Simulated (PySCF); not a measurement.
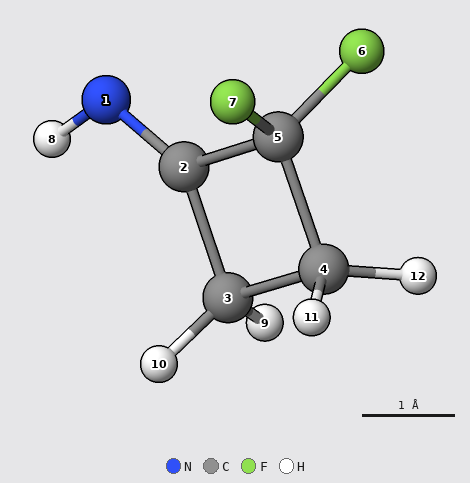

Figure 1. The structure as given in the input (ball-and-stick view, seen at a tilt; atoms are numbered from 1 in the order of the input). Bond lengths as drawn: C–C 1.52 to 1.54 Å, C–F 1.36 Å, C–H 1.09 Å, C–N 1.24 Å and H–N 1.02 Å.

Run report: C4H5F2N, excited-state calculation

System: C4H5F2N.
Method: TDDFT PBE0/def2-SVPD, vertical, gas phase, core orbitals frozen in the response (PySCF 2.14.0).

The geometry comes from this level: GFN2-xTB.

What the program printed:
```
coarse grid: 10680 points
cycle   1  E = -408.9646962119  dE =  1.060e+00  |g| = 7.029e-01  |ddm| = 5.462e+00
cycle   2  E = -408.8382764227  dE =  1.264e-01  |g| = 1.105e+00  |ddm| = 3.417e+00
cycle   3  E = -409.0555518418  dE = -2.173e-01  |g| = 1.457e-01  |ddm| = 2.510e+00
cycle   4  E = -409.0599777914  dE = -4.426e-03  |g| = 5.481e-02  |ddm| = 4.147e-01
cycle   5  E = -409.0605919809  dE = -6.142e-04  |g| = 1.485e-02  |ddm| = 1.904e-01
cycle   6  E = -409.0606360899  dE = -4.411e-05  |g| = 3.645e-03  |ddm| = 5.325e-02
cycle   7  E = -409.0606390069  dE = -2.917e-06  |g| = 5.496e-04  |ddm| = 1.033e-02
final grid: 105896 points
cycle   8  E = -409.1146342439  dE = -3.179e-05  |g| = 8.116e-03  |ddm| = 1.146e-01
cycle   9  E = -409.1146241568  dE =  1.009e-05  |g| = 1.113e-02  |ddm| = 4.359e-02
cycle  10  E = -409.1146485350  dE = -2.438e-05  |g| = 9.226e-04  |ddm| = 2.021e-02
cycle  11  E = -409.1146486872  dE = -1.521e-07  |g| = 2.124e-04  |ddm| = 2.620e-03
cycle  12  E = -409.1146486924  dE = -5.242e-09  |g| = 1.372e-04  |ddm| = 9.567e-04
cycle  13  E = -409.1146486966  dE = -4.117e-09  |g| = 2.005e-05  |ddm| = 3.670e-04
cycle  14  E = -409.1146486966  dE = -9.095e-11  |g| = 6.993e-06  |ddm| = 8.090e-05
```

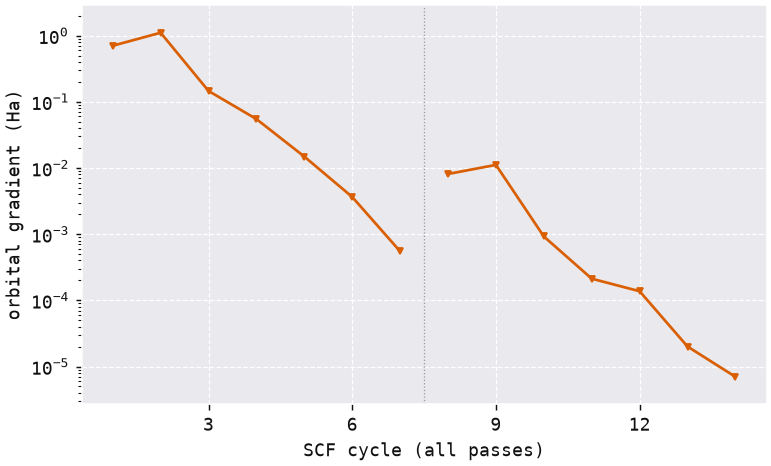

Figure 2. Convergence of the self-consistent field: orbital gradient against the SCF cycle. The dotted line marks the change from a coarse to the final integration grid. The first 7 cycles use a coarse grid, the final grid takes over at cycle 8, and the field converges after 14 cycles in all.

```
converged SCF energy = -409.1146486966

Static polarisability (au): isotropic 54.245, principal 44.043 54.459 64.234

Singlet excitations
state   eV       nm        f      main configurations
  1   4.6669    265.7   0.00185   H->L 0.99
  2   6.7466    183.8   0.00112   H-2->L 0.97
  3   7.3021    169.8   0.03756   H->L+1 0.86, H->L+2 0.11
  4   7.7082    160.8   0.08266   H-1->L 0.74, H->L+3 0.12
  5   7.7761    159.4   0.00009   H-3->L 0.98
  6   7.8431    158.1   0.05847   H->L+2 0.77, H->L+1 0.11

Triplet excitations (Tamm-Dancoff, eV): 3.8862 4.9188
```

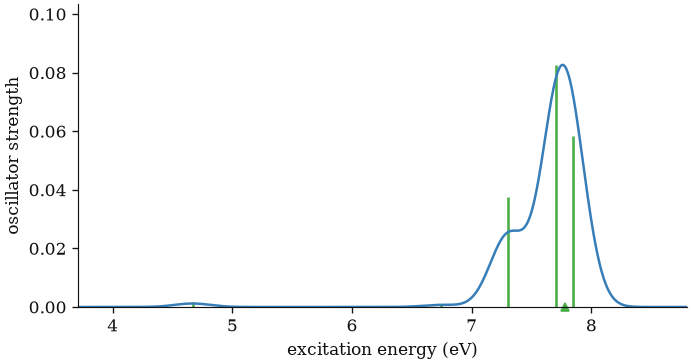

Figure 3. Computed excitations as sticks (degenerate states added up, dark ones marked on the axis), with a Gaussian envelope of 0.35 eV full width at half maximum, scaled to the tallest. Of the 6 states the lowest lies at 4.67 eV (f = 0.002); the strongest line is at 7.71 eV, or 161 nm (f = 0.083).

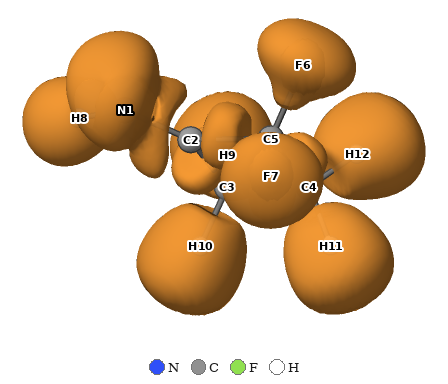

Figure 4. Isosurface of the electron localisation function at 0.75 (orange), seen at an oblique angle. Core shells and regions of very low density are left out. Along the contacts the grid gives the following. C–N (1.24 Å): the ELF peaks at about 0.90 between the atoms; a double or triple bond. C–F (1.36 Å): the ELF peaks at about 0.85 between the atoms (a shared but strongly polarised pair).

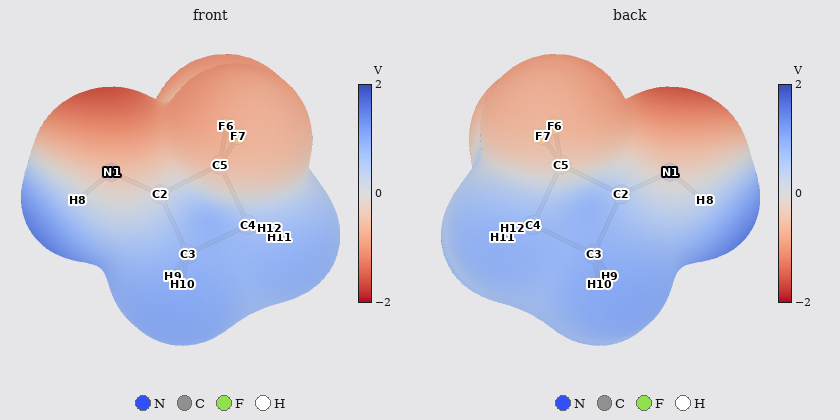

Figure 5. The electrostatic potential painted on the density surface at 0.001 e/bohr³, seen face on and from behind; the colour scale runs from red (negative) to blue (positive). Its dipole moment is 4.22 D.

The run was set up as follows.

The input:
```
{"job": {"kind": "uv", "xc": "PBE0", "basis": "def2-SVPD", "nstates": 6, "ntriplets": 2}, "charge": 0, "multiplicity": 1}
N      1.567839     1.118482    -0.982654
C      0.685842     0.445308    -0.422889
C      0.422221    -0.992037    -0.014759
C     -0.939675    -0.560901     0.564310
C     -0.657892     0.890977     0.144432
F     -0.597806     1.783719     1.162571
F     -1.530582     1.410841    -0.752957
H      2.396985     0.612662    -1.286939
H      1.134399    -1.376193     0.713880
H      0.370504    -1.681380    -0.856039
H     -1.809329    -0.979388     0.064356
H     -1.041309    -0.672776     1.640662
```

The first line tells a small driver script what to run in PySCF; the rest is the geometry in Å.

Run as:
```bash
OMP_NUM_THREADS=1 python <driver script> task.json out
```

Key numbers:

```tsv
quantity	value
outcome	converged
total energy	−409.114649 hartree
HOMO	−7.86 eV
LUMO	−1.26 eV
dipole moment	4.22 D
mean polarisability	54.25 a.u.
lowest singlet excitation	4.67 eV
hardware	1 CPU thread, shared host
wall time	27 s
peak memory	0.76 GiB
```

Hardware used: one thread of Arm Neoverse V1. The machine was shared with other jobs.
